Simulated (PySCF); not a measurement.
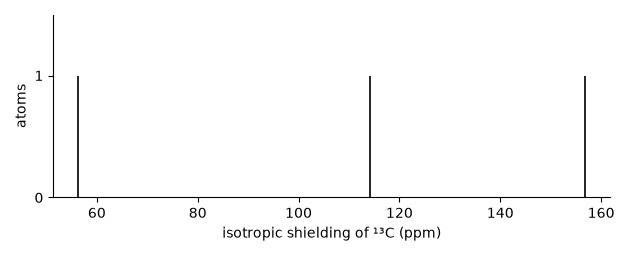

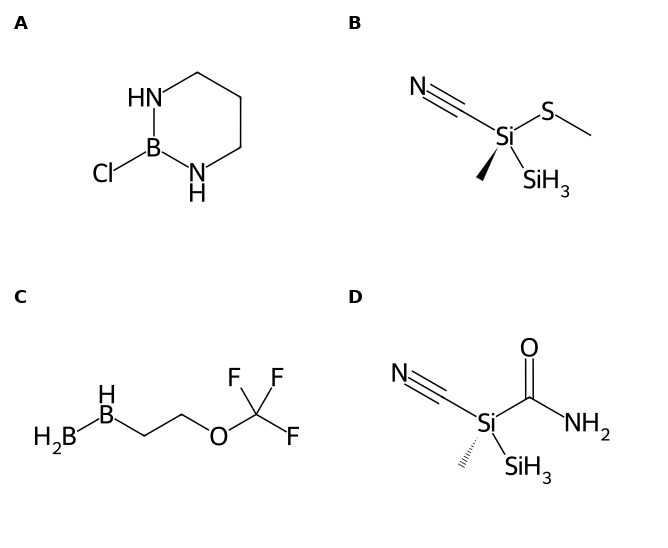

The sticks are computed shieldings of one of the molecules, for one fixed geometry (GFN2-xTB) with near-equal lines merged to their mean. Low shielding means a high chemical shift. Method: GIAO PBE0/pcSseg-1 NMR shielding, non-relativistic, gas phase (PySCF 2.14.0).

**Match the spectrum to a structure.**

C, `BBCCOC(F)(F)F`. Its 3 C atoms give lines at 56.4, 114.1, 156.7 ppm.

The geometry is semi-empirical. Around B, Si such bond lengths and angles can be off by a tenth of an ångström or more and by several degrees, and values that hang on the shape move with them.

Cost: 4 timed runs behind this (PBE0/pcSseg-1 NMR shielding; inputs of 15 to 16 atoms) took 38 to 70 s of wall time each, on one thread of Arm Neoverse N1. The hosts were shared, so the times are rough.
